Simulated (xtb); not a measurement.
**C3H7NS (SMILES CC1SC1N): GFN2-xTB**

We compute a structure relaxation of C3H7NS. 

The calculation is run with xtb 6.7.1 later snapshot.

### Step 1. Starting point

C3H7NS: 12 atoms, total charge 0, spin state singlet. As SMILES, `CC1SC1N`. Geometry: a rough force-field guess. This is one conformer, not always the lowest. The run starts from this shape.

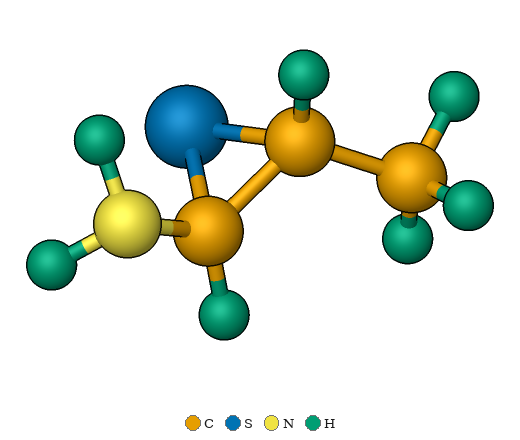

Viewed from a chosen angle; carbon amber, sulfur blue, nitrogen yellow, hydrogen teal.

### Step 2. A structure relaxation at GFN2-xTB

The input, input.xyz:

```xyz
12

C     -0.562500    -0.062000    -1.667300
C     -0.235600     0.477000    -0.327700
S     -1.343100     0.178700     0.971900
C      0.339100    -0.462500     0.716000
N      1.245700    -0.046900     1.693800
H     -1.338400     0.672900    -2.145200
H      0.300800    -0.046900    -2.319200
H     -1.004500    -1.006800    -1.664600
H      0.200700     1.490400    -0.326400
H      0.302500    -1.526400     0.485500
H      0.987500     0.896200     2.058200
H      1.185000    -0.619100     2.558900
```

Started as:

```sh
$ xtb -o tight -c 0 -P 1 -- input.xyz > out.txt 2> xtb.err
```

The log of the run:

```text
* xtb version 6.7.1
[...]
          :  # basis functions                  33          :
[...]
          :  # electrons                        30          :
[...]
          :  Hamiltonian                  GFN2-xTB          :
[...]
          :  net charge                          0          :
          :  unpaired electrons                  0          :
[...]
   *** convergence criteria satisfied after 11 iterations ***
[...]
   *** GEOMETRY OPTIMIZATION CONVERGED AFTER 11 ITERATIONS ***
[...]
   *** convergence criteria satisfied after 3 iterations ***
[...]
         ::                     SUMMARY                     ::
         :::::::::::::::::::::::::::::::::::::::::::::::::::::
         :: total energy             -16.137874248995 Eh    ::
         :: gradient norm              0.000160941844 Eh/a0 ::
         :: HOMO-LUMO gap              3.757479997961 eV    ::
         ::.................................................::
         :: SCC energy               -16.325623992056 Eh    ::
         :: -> isotropic ES            0.015967432038 Eh    ::
         :: -> anisotropic ES          0.001815660200 Eh    ::
         :: -> anisotropic XC          0.013081408883 Eh    ::
         :: -> dispersion             -0.007001244609 Eh    ::
         :: repulsion energy           0.187749743061 Eh    ::
         :: add. restraining           0.000000000000 Eh    ::
         :: total charge              -0.000000000000 e     ::
         :::::::::::::::::::::::::::::::::::::::::::::::::::::
[...]
        15        2.0000           -0.3547152              -9.6523 (HOMO)
        16                         -0.2166304              -5.8948 (LUMO)
[...]
     #   Z          covCN         q      C6AA      α(0)
     1   6          3.766    -0.106    22.573     6.772
     2   6          3.850     0.035    19.948     6.353
     3  16          1.953    -0.311   154.547    20.924
     4   6          3.777     0.100    18.958     6.203
     5   7          2.636    -0.300    27.719     7.819
     6   1          0.925     0.054     2.265     2.353
     7   1          0.925     0.048     2.344     2.394
     8   1          0.925     0.054     2.267     2.354
     9   1          0.925     0.041     2.439     2.442
    10   1          0.925     0.048     2.348     2.396
    11   1          0.860     0.168     1.283     1.774
    12   1          0.860     0.168     1.287     1.777
[...]
molecular dipole:
                 x           y           z       tot (Debye)
 q only:        0.954      -0.057      -0.231
   full:        1.004       0.003      -0.203       2.603
molecular quadrupole (traceless):
[...]
          | TOTAL ENERGY              -16.137874248995 Eh   |
          | GRADIENT NORM               0.000160941844 Eh/α |
          | HOMO-LUMO GAP               3.757479997961 eV   |
           -------------------------------------------------
[...]
```

Standard error:

```text
normal termination of xtb
```

It also wrote xtbopt.xyz:

```text
12
 energy: -16.137874248995 gnorm: 0.000160941844 xtb: 6.7.1
C           -0.53945548027630       -0.01627132161976       -1.67620009422090
C           -0.27545418489835        0.47498656197736       -0.27957020426527
S           -1.53566958181462        0.13321195125476        0.98673672840039
C            0.22180702978143       -0.44764785720096        0.76089132854207
N            1.22640079369911       -0.06937581181259        1.64959603772730
H           -1.24335045900488        0.64141993602641       -2.18171286915215
H            0.39171518089328       -0.03348273154126       -2.24104889910801
H           -0.95786634405667       -1.01989507704309       -1.65343495759507
H            0.09645929883955        1.49478005686337       -0.22585867530848
H            0.24888326214308       -1.50467062117901        0.51883194052588
H            1.19944360008037        0.91651401706506        1.88032109727958
H            1.24428688461401       -0.62496910279030        2.49534856717466
```

Wall time 0.058 s (1 thread of Arm Neoverse V2, shared host).

Steps, from the record of the run:

```tsv
step	energy from the first frame kept (eV)
0	0.0000
1	-0.3242
2	-0.4020
3	-0.4142
4	-0.4196
5	-0.4209
6	-0.4214
7	-0.4216
8	-0.4217
9	-0.4218
10	-0.4218
```

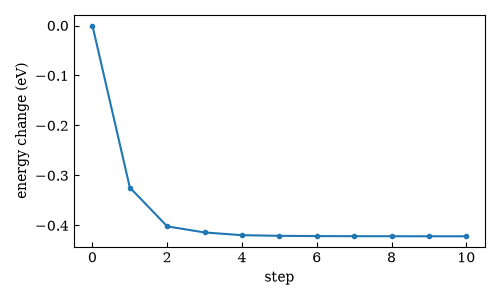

Energy along the run.

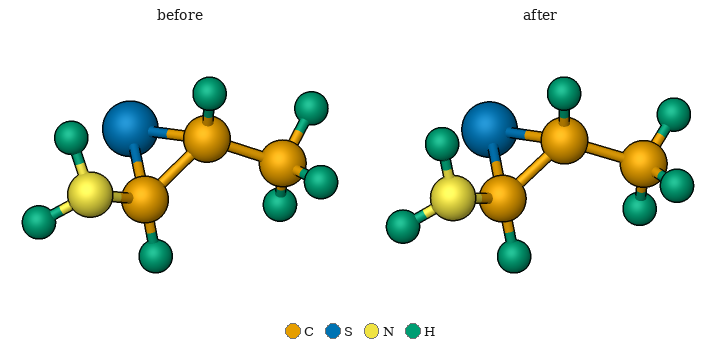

Before and after, at one scale.

After the run. Bond lengths: C1–C2 1.504 Å, C2–S3 1.819 Å, C2–C4 1.477 Å, S3–C4 1.865 Å, C4–N5 1.394 Å, C1–H6 1.088 Å, C1–H7 1.089 Å, C1–H8 1.088 Å, C2–H9 1.087 Å, C4–H10 1.085 Å, N5–H11 1.013 Å, N5–H12 1.012 Å. Some angles: C1–C2–S3 117.6°, C1–C2–C4 120.6°, S3–C2–C4 68.0°, C2–S3–C4 47.3°, C2–C4–S3 64.7°, C2–C4–N5 121.5°, S3–C4–N5 121.2°, C1–C2–H9 114.4°, S3–C2–H9 112.3°, C4–C2–H9 115.9°.

### Step 3. Results

Level: GFN2-xTB.

| quantity | value |
| --- | --- |
| total energy at the end | -16.13787 Eh |
| dipole moment | 2.60 D |
| HOMO energy | -9.65 eV |
| LUMO energy | -5.89 eV |
| HOMO–LUMO gap | 3.76 eV |
| dispersion energy | -18.38 kJ/mol |
| mean polarisability (D4 model) | 63.6 bohr³ |

In words: At the final geometry: Bond lengths: C1–C2 1.504 Å, C2–S3 1.819 Å, C2–C4 1.477 Å, S3–C4 1.865 Å, C4–N5 1.394 Å, C1–H6 1.088 Å, C1–H7 1.089 Å, C1–H8 1.088 Å, C2–H9 1.087 Å, C4–H10 1.085 Å, N5–H11 1.013 Å, N5–H12 1.012 Å. Some angles: C1–C2–S3 117.6°, C1–C2–C4 120.6°, S3–C2–C4 68.0°, C2–S3–C4 47.3°, C2–C4–S3 64.7°, C2–C4–N5 121.5°, S3–C4–N5 121.2°, C1–C2–H9 114.4°, S3–C2–H9 112.3°, C4–C2–H9 115.9°. The optimisation took 11 steps and changed the energy by -0.422 eV. Mulliken charges run from -0.31 on S3 to +0.17 on H11.
